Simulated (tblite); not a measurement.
Run report: C$_{4}$H$_{13}$GeO$_{4}$ (charge −1), geometry relaxation

System: C$_{4}$H$_{13}$GeO$_{4}$, charge −1.
Method: GFN2-xTB geometry optimisation, gas phase (tblite 0.8.0).

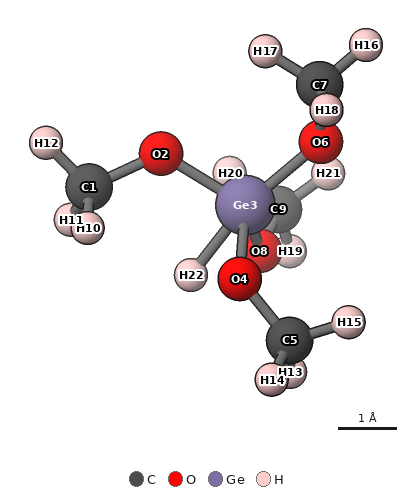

Fig. 1: The starting structure (ball-and-stick view, seen at a tilt; atoms are numbered from 1 in the order of the input). Sticks mark near contacts. Bond lengths as drawn: C–H 1.08 to 1.12 Å, C–O 1.39 to 1.41 Å, Ge–H 1.62 Å and Ge–O 1.73 to 1.77 Å.

## The input
```
{"job": {"kind": "relax", "xc": "GFN2-xTB", "basis": "xTB"}, "charge": -1, "multiplicity": 1}
C     -0.941300     0.176100     2.571300
O      0.148700     0.230300     1.693400
Ge     0.019400     0.000700    -0.017100
O     -1.141800    -1.290400    -0.282700
C     -1.697900    -1.597500    -1.514200
O      1.611500    -0.280600    -0.643900
C      2.516700    -1.149000     0.004500
O     -0.617600     1.406500    -0.885500
C      0.140000     2.566100    -1.061700
H     -1.566200    -0.734000     2.433900
H     -1.620700     1.054900     2.429100
H     -0.592200     0.187100     3.611200
H     -2.209900    -0.713300    -1.945600
H     -2.429600    -2.396100    -1.398000
H     -0.937300    -1.932600    -2.237200
H      3.499300    -1.026900    -0.427900
H      2.602500    -0.924600     1.094800
H      2.207800    -2.220900    -0.104600
H     -0.439300     3.251100    -1.712100
H      0.310000     3.095400    -0.092400
H      1.101600     2.378600    -1.520600
H     -1.515700     0.470200     0.188400
```

The first line tells a small driver script what to run in tblite; the rest is the geometry in Å.

Hardware: 1 CPU thread, shared host.

Launched with:
```bash
OMP_NUM_THREADS=1 python <driver script> task.json out
```

## Output
```
step      E/eV     max force
  0    -911.16126    5.140
  1    -912.36627    3.542
  2    -913.55868    1.502
  3    -913.87585    1.149
  4    -914.07259    0.880
  5    -914.23484    0.778
  6    -914.35857    0.618
  7    -914.43504    0.525
  8    -914.47986    0.463
  9    -914.51188    0.406
 10    -914.54609    0.437
 11    -914.58513    0.533
 12    -914.61868    0.390
 13    -914.64363    0.336
 14    -914.66632    0.317
 15    -914.68578    0.347
 16    -914.70220    0.282
 17    -914.71606    0.305
 18    -914.72808    0.279
 19    -914.74271    0.300
 20    -914.76305    0.390
 21    -914.78453    0.366
 22    -914.80351    0.407
 23    -914.82234    0.425
 24    -914.83666    0.325
 25    -914.84787    0.237
 26    -914.85929    0.278
 27    -914.87195    0.302
 28    -914.88861    0.324
 29    -914.90723    0.336
 30    -914.92147    0.325
 31    -914.93534    0.345
 32    -914.94459    0.470
 33    -914.95790    0.283
 34    -914.96382    0.219
 35    -914.96891    0.215
 36    -914.97317    0.191
 37    -914.98105    0.200
 38    -914.99039    0.259
 39    -914.99935    0.207
 40    -915.00577    0.237
 41    -915.00995    0.143
 42    -915.01370    0.110
 43    -915.01554    0.073
 44    -915.01672    0.066
 45    -915.01831    0.076
 46    -915.02026    0.105
 47    -915.02251    0.121
 48    -915.02508    0.123
 49    -915.02768    0.111
 50    -915.03017    0.096
 51    -915.03236    0.091
 52    -915.03421    0.099
 53    -915.03618    0.104
 54    -915.03885    0.118
 55    -915.04218    0.144
 56    -915.04590    0.168
 57    -915.05010    0.188
 58    -915.05488    0.180
 59    -915.05987    0.143
 60    -915.06432    0.143
 61    -915.06752    0.117
 62    -915.06931    0.107
 63    -915.07042    0.152
 64    -915.07232    0.088
 65    -915.07454    0.080
 66    -915.07660    0.092
 67    -915.07870    0.099
 68    -915.08026    0.103
 69    -915.08214    0.061
 70    -915.08311    0.057
 71    -915.08379    0.072
 72    -915.08438    0.056
 73    -915.08522    0.052
 74    -915.08583    0.064
 75    -915.08649    0.068
 76    -915.08728    0.067
 77    -915.08850    0.074
 78    -915.08954    0.082
 79    -915.09080    0.078
 80    -915.09200    0.070
 81    -915.09320    0.083
 82    -915.09425    0.067
 83    -915.09508    0.063
 84    -915.09578    0.070
 85    -915.09648    0.059
 86    -915.09725    0.063
 87    -915.09821    0.066
 88    -915.09950    0.119
 89    -915.10125    0.148
 90    -915.10307    0.127
 91    -915.10461    0.138
 92    -915.10585    0.080
 93    -915.10712    0.078
 94    -915.10866    0.105
 95    -915.11030    0.098
 96    -915.11264    0.108
 97    -915.11509    0.106
 98    -915.11727    0.115
 99    -915.12027    0.157
100    -915.12394    0.123
101    -915.12946    0.096
102    -915.13145    0.165
103    -915.13265    0.065
104    -915.13338    0.063
105    -915.13430    0.078
106    -915.13524    0.076
107    -915.13659    0.071
108    -915.13772    0.070
109    -915.13880    0.070
110    -915.13958    0.083
111    -915.14076    0.078
112    -915.14164    0.058
113    -915.14278    0.062
114    -915.14322    0.059
115    -915.14405    0.070
116    -915.14487    0.061
117    -915.14567    0.052
118    -915.14644    0.094
119    -915.14713    0.069
120    -915.14781    0.075
121    -915.14847    0.069
122    -915.14913    0.074
123    -915.14977    0.079
124    -915.15072    0.082
125    -915.15203    0.103
126    -915.15334    0.084
127    -915.15415    0.047
128    -915.15454    0.051
129    -915.15481    0.041
130    -915.15503    0.030
131    -915.15520    0.025
132    -915.15529    0.014
133    -915.15534    0.014
134    -915.15538    0.014
135    -915.15543    0.012
136    -915.15545    0.015
137    -915.15548    0.013
138    -915.15551    0.014
139    -915.15556    0.014
140    -915.15560    0.013
141    -915.15564    0.015
142    -915.15568    0.014
143    -915.15571    0.013
144    -915.15575    0.012
145    -915.15577    0.011
146    -915.15580    0.011
147    -915.15583    0.012
148    -915.15586    0.012
149    -915.15588    0.011
150    -915.15591    0.012
151    -915.15594    0.012
152    -915.15598    0.014
153    -915.15602    0.016
154    -915.15605    0.013
155    -915.15608    0.008
```

## Trajectory as extended XYZ (Å, eV, eV/Å), 5 of the 156 frames kept, from step=0 to step=155
```
22
Properties=species:S:1:pos:R:3:forces:R:3 step=0 energy=-911.16126
C    -0.9413    0.1761    2.5713   -0.7880   0.1490  -0.0280
O     0.1487    0.2303    1.6934    1.6750  -0.3810   2.5610
Ge    0.0194    0.0007   -0.0171   -4.3220   1.2430   0.4970
O    -1.1418   -1.2904   -0.2827    0.5860  -4.8890  -1.4750
C    -1.6979   -1.5975   -1.5142    0.2260  -0.0390  -0.3380
O     1.6115   -0.2806   -0.6439    1.2680  -0.5650   0.1400
C     2.5167   -1.1490    0.0045   -0.7410  -0.2540   0.5810
O    -0.6176    1.4065   -0.8855    3.2660   3.0400  -2.3240
C     0.1400    2.5661   -1.0617   -0.2180   1.4340  -0.7340
H    -1.5662   -0.7340    2.4339    0.4240   0.4920  -0.1390
H    -1.6207    1.0549    2.4291    0.4660  -0.5960  -0.0790
H    -0.5922    0.1871    3.6112    0.3220   0.0220  -0.1280
H    -2.2099   -0.7133   -1.9456    0.1590  -0.0790   0.2100
H    -2.4296   -2.3961   -1.3980   -0.1920  -0.1690   0.1150
H    -0.9373   -1.9326   -2.2372   -0.0700   0.0170  -0.0600
H     3.4993   -1.0269   -0.4279    0.3010   0.1200  -0.3430
H     2.6025   -0.9246    1.0948   -0.1960  -0.1540  -0.6360
H     2.2078   -2.2209   -0.1046    0.1580   0.6960   0.0920
H    -0.4393    3.2511   -1.7121    0.2300  -0.0030   0.0740
H     0.3100    3.0954   -0.0924   -0.0980  -0.3810  -0.4290
H     1.1016    2.3786   -1.5206    0.3830  -0.0280  -0.1640
H    -1.5157    0.4702    0.1884   -2.8390   0.3240   2.6100
22
Properties=species:S:1:pos:R:3:forces:R:3 step=39 energy=-914.99935
C    -0.8829    0.1525    2.8215   -0.0350   0.0130   0.0080
O     0.0489    0.1732    1.8008    0.0370  -0.0600   0.1080
Ge   -0.3565    0.1378   -0.0300    0.0470   0.0110   0.0500
O    -0.4780   -1.5458   -0.9941   -0.0360   0.0390  -0.0400
C    -1.6142   -1.8195   -1.7158   -0.0970  -0.0400  -0.0250
O     1.4865    0.1127   -0.3368   -0.1130  -0.0070  -0.0060
C     2.2447   -0.9690    0.0971    0.0230   0.0390  -0.0620
O    -0.6128    1.7918   -0.7951   -0.0990  -0.1160  -0.0020
C     0.3941    2.6711   -1.1685   -0.0030   0.0310   0.0000
H    -1.4845   -0.7673    2.8115   -0.0040   0.0370   0.0480
H    -1.5714    1.0062    2.7725   -0.0370  -0.0130  -0.0220
H    -0.3352    0.2096    3.7746   -0.0670  -0.0470  -0.0390
H    -2.3358   -0.9863   -1.7080    0.0660   0.0260   0.0520
H    -2.1382   -2.6940   -1.3023    0.0010  -0.1230   0.0060
H    -1.3552   -2.0355   -2.7629   -0.0130   0.0240   0.0100
H     3.2154   -0.9065   -0.4107    0.1090  -0.0180  -0.0250
H     2.4177   -0.9462    1.1803   -0.0660   0.0510  -0.0070
H     1.7824   -1.9276   -0.1526   -0.0340   0.0380  -0.0160
H     0.0039    3.3545   -1.9328   -0.0830   0.0460  -0.0450
H     0.7235    3.2600   -0.3066    0.1040   0.0570   0.0010
H     1.2443    2.1358   -1.5786    0.2070  -0.0060  -0.0120
H    -1.9484    0.1433    0.1201    0.0940   0.0140   0.0180
22
Properties=species:S:1:pos:R:3:forces:R:3 step=78 energy=-915.08954
C    -1.0603    0.0310    2.7464   -0.0070  -0.0080  -0.0150
O    -0.0300   -0.1711    1.8486    0.0270   0.0210   0.0090
Ge   -0.2902    0.1718   -0.0224    0.0110  -0.0350  -0.0030
O    -0.4503   -1.3564   -1.1628   -0.0410  -0.0010   0.0070
C    -1.6850   -1.8295   -1.5396   -0.0190   0.0060   0.0100
O     1.5289    0.1599   -0.3095    0.0390   0.0280   0.0130
C     2.3353   -0.9185    0.0348   -0.0320   0.0110   0.0040
O    -0.4591    1.8884   -0.6764   -0.0070   0.0410  -0.0050
C     0.5263    2.7088   -1.2174   -0.0500  -0.0280  -0.0010
H    -1.7081   -0.8561    2.8410    0.0510   0.0100  -0.0080
H    -1.7011    0.8750    2.4576   -0.0180  -0.0310   0.0010
H    -0.6277    0.2456    3.7339   -0.0070   0.0130  -0.0260
H    -2.4991   -1.2494   -1.0739   -0.0110  -0.0230   0.0120
H    -1.8019   -2.8831   -1.2428   -0.0070   0.0020   0.0100
H    -1.8089   -1.7598   -2.6296    0.0060  -0.0140  -0.0280
H     3.3332   -0.7355   -0.3919   -0.0130  -0.0020   0.0240
H     2.4259   -1.0168    1.1224   -0.0020  -0.0210  -0.0150
H     1.9499   -1.8606   -0.3658   -0.0050   0.0130   0.0040
H     0.0826    3.2825   -2.0427   -0.0130   0.0340  -0.0210
H     0.9002    3.4177   -0.4655    0.0380  -0.0440  -0.0240
H     1.3622    2.1279   -1.6068    0.0450   0.0350   0.0590
H    -1.8744    0.2794    0.1458    0.0140  -0.0080  -0.0090
22
Properties=species:S:1:pos:R:3:forces:R:3 step=116 energy=-915.14487
C    -1.0550   -0.0866    2.6380   -0.0070  -0.0310  -0.0340
O    -0.0007    0.0126    1.7616    0.0220   0.0030  -0.0190
Ge   -0.2785    0.2907   -0.1121    0.0300  -0.0190   0.0330
O    -0.5069   -1.3112   -1.1489   -0.0400  -0.0020  -0.0460
C    -1.7466   -1.8687   -1.3586    0.0190   0.0050   0.0050
O     1.5400    0.1933   -0.3998   -0.0150  -0.0060   0.0270
C     2.2514   -0.9375   -0.0106    0.0050   0.0150  -0.0160
O    -0.3889    1.9996   -0.8009    0.0180   0.0000   0.0300
C     0.6606    2.8195   -1.2048   -0.0110  -0.0230   0.0020
H    -1.1343   -1.1099    3.0353   -0.0110  -0.0160   0.0370
H    -2.0129    0.1591    2.1537   -0.0430   0.0040  -0.0230
H    -0.9151    0.6043    3.4799    0.0110   0.0330   0.0360
H    -2.5301   -1.3605   -0.7732   -0.0080   0.0350   0.0150
H    -1.7381   -2.9303   -1.0645   -0.0150   0.0350  -0.0130
H    -2.0342   -1.8008   -2.4199    0.0300  -0.0340   0.0180
H     3.3179   -0.7312   -0.1775    0.0190   0.0060  -0.0060
H     2.0967   -1.1653    1.0480    0.0090  -0.0060  -0.0250
H     1.9646   -1.8146   -0.5998   -0.0050   0.0060   0.0180
H     0.3350    3.3954   -2.0827    0.0190   0.0170   0.0080
H     0.9351    3.5206   -0.4044   -0.0290   0.0120  -0.0240
H     1.5467    2.2421   -1.4649    0.0090  -0.0100  -0.0220
H    -1.8584    0.4305    0.0895   -0.0080  -0.0220  -0.0020
22
Properties=species:S:1:pos:R:3:forces:R:3 step=155 energy=-915.15608
C    -1.0736   -0.0972    2.6629    0.0010   0.0030  -0.0040
O    -0.0087   -0.0542    1.7935   -0.0020  -0.0040  -0.0010
Ge   -0.2657    0.2669   -0.0765   -0.0020   0.0000   0.0020
O    -0.4993   -1.3032   -1.1640    0.0010   0.0030   0.0020
C    -1.7481   -1.8299   -1.3896    0.0030   0.0020  -0.0040
O     1.5507    0.1933   -0.3577   -0.0040   0.0030  -0.0050
C     2.2864   -0.9385   -0.0241    0.0000   0.0050   0.0000
O    -0.3847    1.9864   -0.7377   -0.0060   0.0030  -0.0030
C     0.6417    2.8025   -1.2013    0.0040   0.0010  -0.0030
H    -1.1458   -1.0877    3.1386    0.0030   0.0030   0.0020
H    -2.0289    0.0999    2.1486   -0.0020  -0.0010  -0.0040
H    -0.9548    0.6599    3.4520    0.0000  -0.0040   0.0060
H    -2.5396   -1.2128   -0.9310   -0.0010   0.0030   0.0040
H    -1.8257   -2.8435   -0.9666    0.0010  -0.0040   0.0000
H    -1.9507   -1.8882   -2.4693   -0.0010  -0.0010  -0.0030
H     3.3399   -0.7297   -0.2601    0.0030   0.0000  -0.0020
H     2.2024   -1.1724    1.0412    0.0020  -0.0080   0.0010
H     1.9620   -1.8130   -0.5961   -0.0030  -0.0010   0.0050
H     0.2899    3.3410   -2.0932    0.0040  -0.0010   0.0000
H     0.9215    3.5417   -0.4381   -0.0030   0.0010  -0.0010
H     1.5300    2.2279   -1.4622    0.0010  -0.0020   0.0010
H    -1.8509    0.4016    0.1139    0.0000  -0.0010   0.0050
```

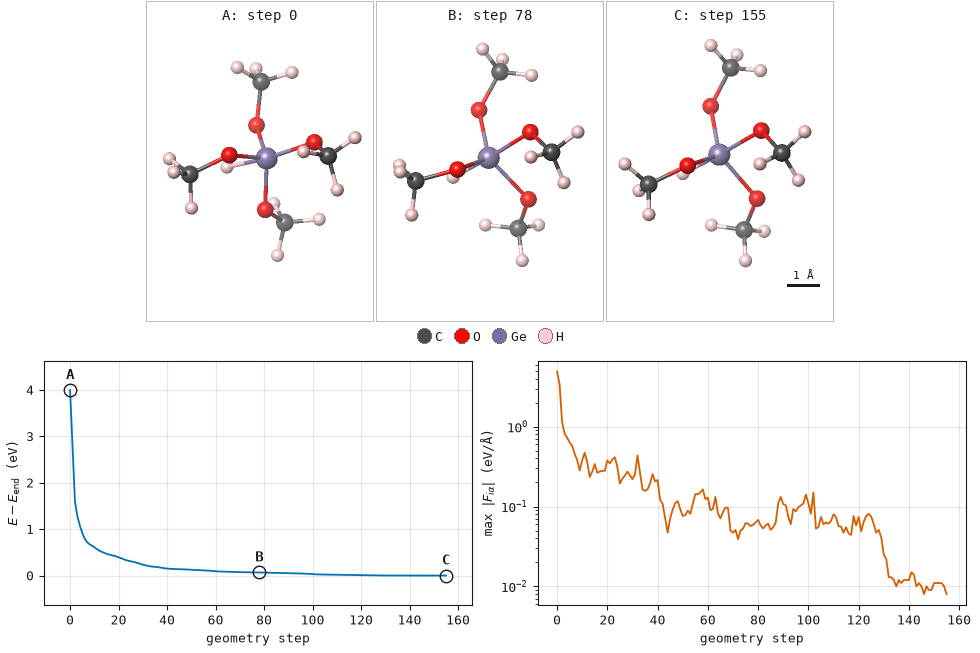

Fig. 2: Frames of the relaxation (ball-and-stick view, seen at a tilt) above the curves, on which the letters mark them (steps are counted from 0).

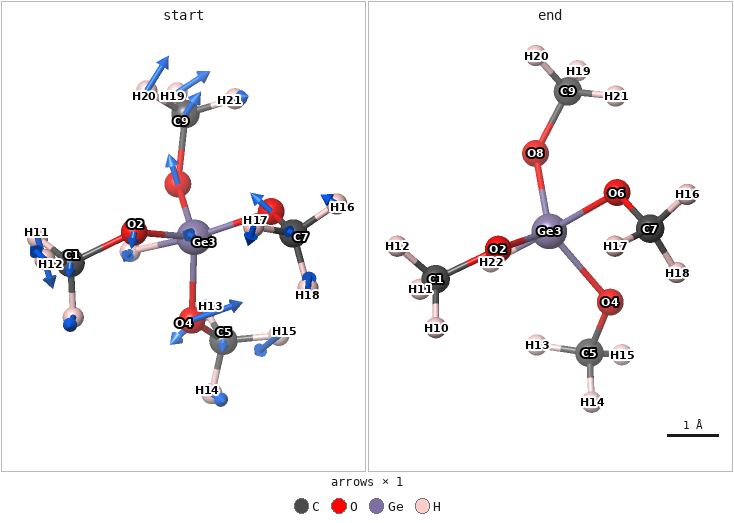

Fig. 3: Before (left) and after (right) the relaxation, at one scale (ball-and-stick view, seen at a tilt). The blue arrows give the displacements, at true length. After 155 geometry steps the energy has fallen by 3.995 eV. The largest force component goes from 4.9 to 0.008 eV/Å. The largest move after the best rigid fit is that of H13, 1.18 Å. Largest moves by element: H 1.18 Å, O 1.10 Å, C 0.57 Å, Ge 0.39 Å. Distances before and after: O2–Ge3 1.731 → 1.915 Å, Ge3–O4 1.757 → 1.924 Å, Ge3–O6 1.734 → 1.840 Å, Ge3–O8 1.771 → 1.846 Å. Among the angles that change: O4–Ge3–O6 115.7° → 90.0°, O8–Ge3–H22 59.4° → 84.3°, O4–Ge3–H22 66.8° → 90.9°. (Atoms are counted from 1 in the order of the input.)

## Results in brief

| quantity | value |
| --- | --- |
| outcome | converged |
| total energy | −915.1561 eV |
| wall time | 2.1 s |
| peak memory | 0.3 GiB |

Hardware: one thread of Arm Neoverse V2. The machine was shared with other jobs.
